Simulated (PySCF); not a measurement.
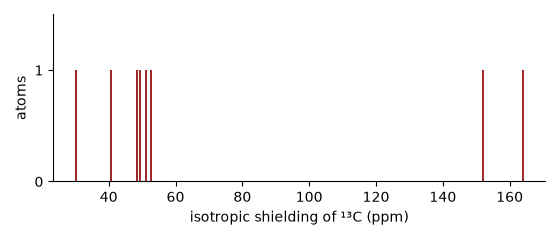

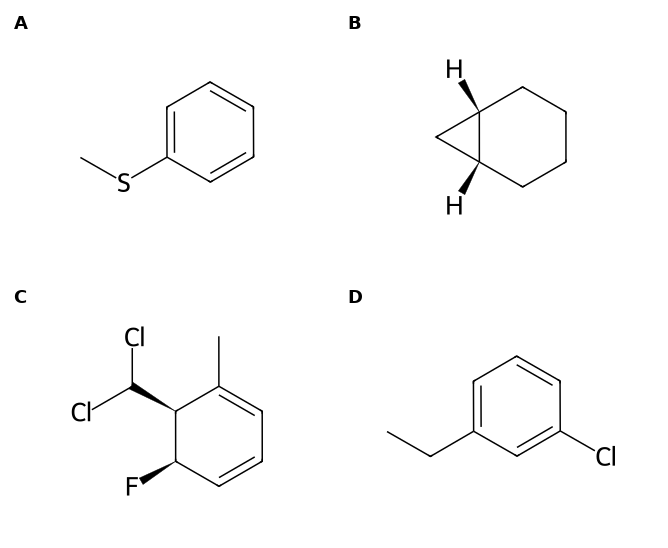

The sticks are computed shieldings of one of the molecules, for one fixed geometry (PBE0-D3(BJ)/def2-SVP) with near-equal lines merged to their mean. Low shielding means a high chemical shift. Method: GIAO PBE0/pcSseg-1 NMR shielding, non-relativistic, IEF-PCM water (PySCF 2.14.0).

### Match the spectrum to a structure.

D, `CCc1cccc(Cl)c1`. Its 8 C atoms give lines at 30.1, 40.8, 48.5, 49.4, 51.1, 52.6, 151.9, 163.9 ppm.

Cost: 4 timed runs behind this (PBE0/pcSseg-1 NMR shielding; inputs of 16 to 20 atoms) took 22 to 57 s of wall time each, on one thread (processor not recorded).
